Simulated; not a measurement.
# Bands of WSi₂P₄ monolayer along high-symmetry lines

WSi₂P₄ monolayer, a = 3.420 Å in the plane. The plot shows bands taken from a PBE calculation by the program (a plane-wave cutoff of 420 eV and 18 × 18 × 1 k-points). Zero is the top of the valence band.

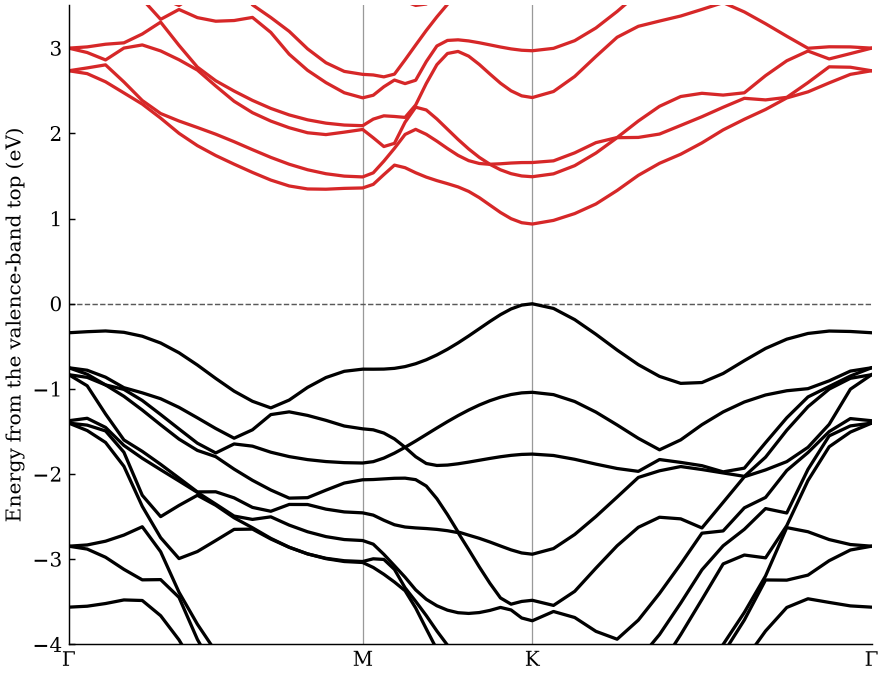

Both band edges lie at K on this path. The smallest gap on the path, 0.94 eV, is a vertical one to within 0.01 eV. Gaps from PBE tend to fall short of measured ones, often by a third or more. Spin–orbit coupling is left out.

```
point  highest filled (eV)  lowest empty (eV)  difference (eV)
    Γ                −0.34               2.74             3.08
    M                −0.77               1.36             2.13
    K                 0.00               0.94             0.94
```

The run (SCF, bands and DOS, PBE-D3(BJ), Si2P4W, 7 atoms, k-mesh 18×18×1, cutoff 420 eV) took 22 s on 2 threads of Intel Xeon Platinum 8488C (Sapphire Rapids), shared host.
